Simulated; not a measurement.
# Two runs on CCl₂GaN

System: CCl₂GaN, SMILES N#[C][Ga]([Cl])[Cl].
Method of run A: RKS PBE0-D4/def2-TZVPP.

The geometry comes from this level: PBE0-D4/def2-TZVP. Text and figures count atoms from 1; the logs count them from 0 in places.

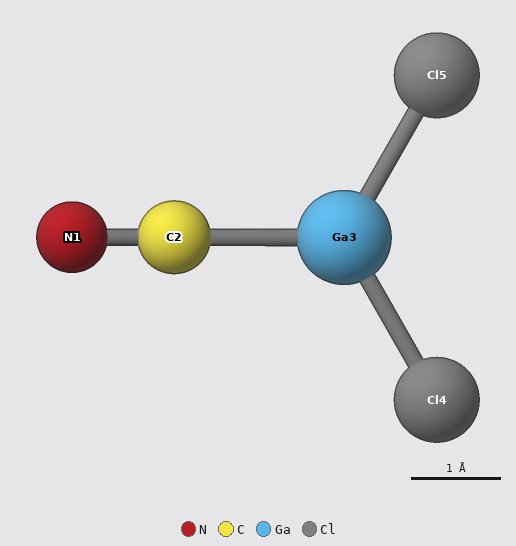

**Figure 1.** The structure as given in the input (ball-and-stick view, seen on its broad side; atoms are numbered from 1 in the order of the input). Sticks mark near contacts. Bond lengths as drawn: Cl–Ga 2.11 Å, C–Ga 1.92 Å and C–N 1.15 Å.

## Input, run A
```yaml
crystal:
  periodic: [false, false, false]
  atoms:
    - {symbol: N, position_ang: [0.909640, -1.318096, 1.914048]}
    - {symbol: C, position_ang: [0.493474, -0.715037, 1.025177]}
    - {symbol: Ga, position_ang: [-0.199427, 0.288682, -0.455699]}
    - {symbol: Cl, position_ang: [-1.735452, -0.526194, -1.643171]}
    - {symbol: Cl, position_ang: [0.581666, 2.197045, -0.881755]}
basis:
  gaussian: {orbitals: def2-TZVPP}
hamiltonian: {xc: pbe0, dispersion: d4}
output: {orbitals: {seedname: orbitals}}
```

Hardware: 2 CPU threads, shared host.

## Output (run A)
```
Functional definition: PBE0
  parameter a = 0.25
  parameter kappa = 0.804
  parameter beta = 0.06672455060314922
  exchange = (1 - a)*pbe_x(kappa = kappa, mu = beta*pi^2/3) + a*exact_x
  correlation = pbe_c(beta = beta)
1398 factors; their error is unknown
mean field evaluation 1: about -79930.9434 eV, gradient 5.2e1 eV
mean field evaluation 2: about -79917.3210 eV, gradient 9.4e1 eV
mean field evaluation 4: about -79936.1011 eV, gradient 7.5e0 eV
mean field evaluation 8: about -79936.1905 eV, gradient 1.3e-1 eV
mean field evaluation 16: about -79936.4502 eV, gradient 2.0e-4 eV
mean field -79936.45015992 eV, -2937.6103605052 hartree, gradient 2.1e-5 eV, S^2 0.000000; 0 other end points of the search recorded, 0 dependent functions left out
reference -79936.45018759 eV, -2937.6103615219 hartree; 39, 39 occupied and 155, 155 virtual orbitals, 1398 factors
Total energy: -79936.59248652 eV, -2937.6155909113 hartree
```

For run B the input was changed thus:
```diff
-  gaussian: {orbitals: def2-TZVPP}
+  gaussian: {orbitals: def2-SVP}
```

What does this change do to the results?

The total energy of run B is 420.4 kcal/mol higher, which measures the change of settings and not a stability. The HOMO goes from −9.84 to −9.71 eV. The LUMO goes from −2.60 to −2.47 eV. The basis functions go from 194 to 96.

## Output (run B)
```
Functional definition: PBE0
  parameter a = 0.25
  parameter kappa = 0.804
  parameter beta = 0.06672455060314922
  exchange = (1 - a)*pbe_x(kappa = kappa, mu = beta*pi^2/3) + a*exact_x
  correlation = pbe_c(beta = beta)
923 factors; integrals over basis functions are off by at most 5.1e-4 eV
mean field evaluation 1: about -79914.0339 eV, gradient 4.3e1 eV
mean field evaluation 2: about -79904.3101 eV, gradient 7.8e1 eV
mean field evaluation 4: about -79918.1038 eV, gradient 4.4e0 eV
mean field evaluation 8: about -79918.2189 eV, gradient 2.6e-1 eV
mean field evaluation 16: about -79918.2191 eV, gradient 1.8e-5 eV
mean field -79918.21910411 eV, -2936.9403815614 hartree, gradient 1.9e-5 eV, S^2 0.000000; 0 other end points of the search recorded, 0 dependent functions left out
reference -79918.21912916 eV, -2936.9403824820 hartree; 39, 39 occupied and 57, 57 virtual orbitals, 923 factors
Total energy: -79918.36142809 eV, -2936.9456118714 hartree
```

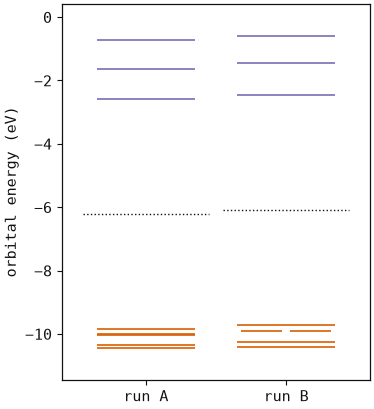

**Figure 2.** The five highest filled and three lowest empty orbital energies of the two runs; the dotted lines part filled from empty levels. The HOMO–LUMO gap is 7.24 eV in run A and 7.24 eV in run B.

## The two runs side by side

| quantity | run A | run B |
| --- | --- | --- |
| outcome | converged | converged |
| total energy (hartree) | −2937.615591 | −2936.945612 |
| HOMO (eV) | −9.84 | −9.71 |
| LUMO (eV) | −2.60 | −2.47 |
| basis functions | 194 | 96 |
| wall time (shared host) | 3.4 s | 1.9 s |
